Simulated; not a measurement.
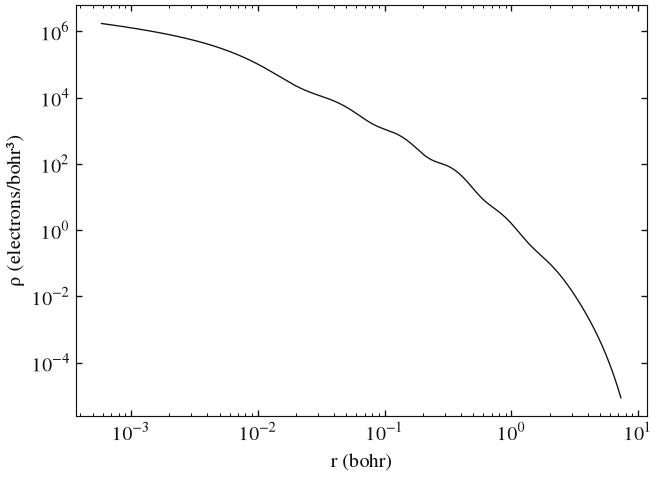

The Rn²⁺ ion in the configuration [Xe] 4f14 5d8 6s2 6p4 6d2 (open shells shared over both j by 2j + 1). The calculation used the in-house radial solver at this level: Dirac Kohn-Sham, PBE, spin-unpolarised, spherical densities, finite nucleus.

The plot shows the electron density ρ(r) on a logarithmic scale.

**Read the plot.**

The density falls from 1.7×10⁶ electrons/bohr³ at the inner end (r = 0.00059 bohr) to 0.001 at r = 4.53 bohr, a common measure of the size of an atom or ion. The highest occupied orbital, 6d5/2 (⟨r⟩ = 3.07 bohr, −13.6 eV), is also the most diffuse and sets the fall-off far out: over the last part drawn ln ρ falls by 1.7 per bohr, against 2√(−2ε) = 2.0 for the pure exponential. The steps in the slope mark the shells; the radial density has its minima at 0.020, 0.082 and 0.23 bohr.

Cost: the run behind this took 0.18 s (wall time) on one thread of Arm Neoverse V2. The host was shared, so the time is rough.
